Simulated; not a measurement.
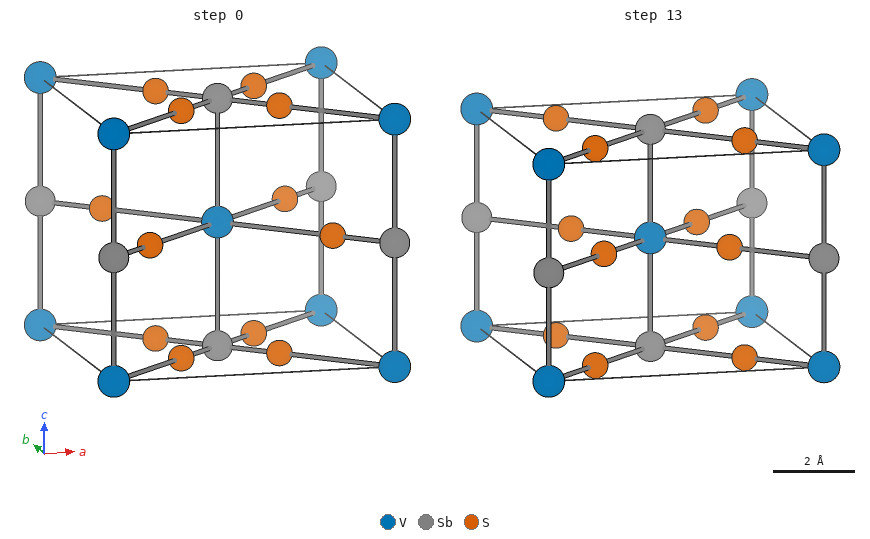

The structure of crystalline VSbS4 (a generated structure, set up in I4/mmm) (coarse preliminary run) before (left) and after (right) a relaxation, at one scale.

The picture is a ball-and-stick view of the conventional cell (2 times the calculation's cell), seen slightly off an axis. Lengths and directions refer to the drawn axes.

Level of theory: DFT PBE, scalar-relativistic, plane waves, PAW.

The input:
```yaml
crystal:
  lattice:
    - [-3.58964069, 3.58964069, 3.12166151]
    - [3.58964069, -3.58964069, 3.12166151]
    - [3.58964069, 3.58964069, -3.12166151]
  atoms:
    - { symbol: V, position: [0.0, 0.0, 0.0], spin: 2.0 }
    - { symbol: Sb, position: [0.5, 0.5, 0.0] }
    - { symbol: S, position: [0.67472219, 0.67472219, 0.34944438] }
    - { symbol: S, position: [0.32527781, 0.32527781, 0.65055562] }
    - { symbol: S, position: [0.67472219, 0.32527781, 0.0] }
    - { symbol: S, position: [0.32527781, 0.67472219, 0.0] }
basis:
  ecutwfc: 420
kpoints:
  mp_grid: { grid: [4, 4, 4] }
hamiltonian:
  xc: pbe
scf:
  occupations: { method: gaussian, width: 0.1 }
  lower_state_search: "off"
output:
  forces: true
  stress: true
  eigenvalues: true
  populations: true
magnetization:
  spin_polarized: true
relax:
  adjacent_minimum: "off"
  f_tol: 0.04
  max_steps: 70
  cell: { stress_tol: 0.4 }
```

Run as
```bash
dft run input.yaml --threads 1 --pin off --max-ram 2560MiB --backend cpu --events-out ev --progress --plain --runs-dir out
```

**Describe what moved and what it gained.**

The energy falls by 31.698 eV per cell of the calculation in 11 accepted moves (13 points after the start). Largest force component: 23 eV/Å at the start, 0.0013 eV/Å at the end. Pressure: 75.68 GPa at the start and −0.04 GPa at the end. The line search rejected the trial step at point 10 of the run. The SCF was repeated once at an unchanged geometry on a basis and grid sized afresh for the cell, which shifted the energy by 2.4 meV per cell of the calculation at most. The largest moves relative to the cell, 0.96 Å, are those of S3, S4, S5 and S6. S6 goes along [1 −1 0]. V and Sb stay in place. Cell: a = b 7.179 → 7.031 Å (−2.1 %), c 6.243 → 5.478 Å (−12.3 %). Volume −15.8 %. Among the contacts that change: S3–S5 2.509 → 3.819 Å, V1–S3 3.303 → 2.271 Å, Sb2–S3 1.774 → 2.701 Å, S3–S4 3.476 → 2.773 Å. The space group stays I4/mmm (No. 139). The program noted that the starting moments weren't kept.

The PBE cell relaxation behind this (6 atoms in its input) needed 2 min (wall time) on one thread of Intel Xeon Platinum 8488C (Sapphire Rapids), with a peak memory of 0.57 GiB. The host was shared, and the program was a development build.
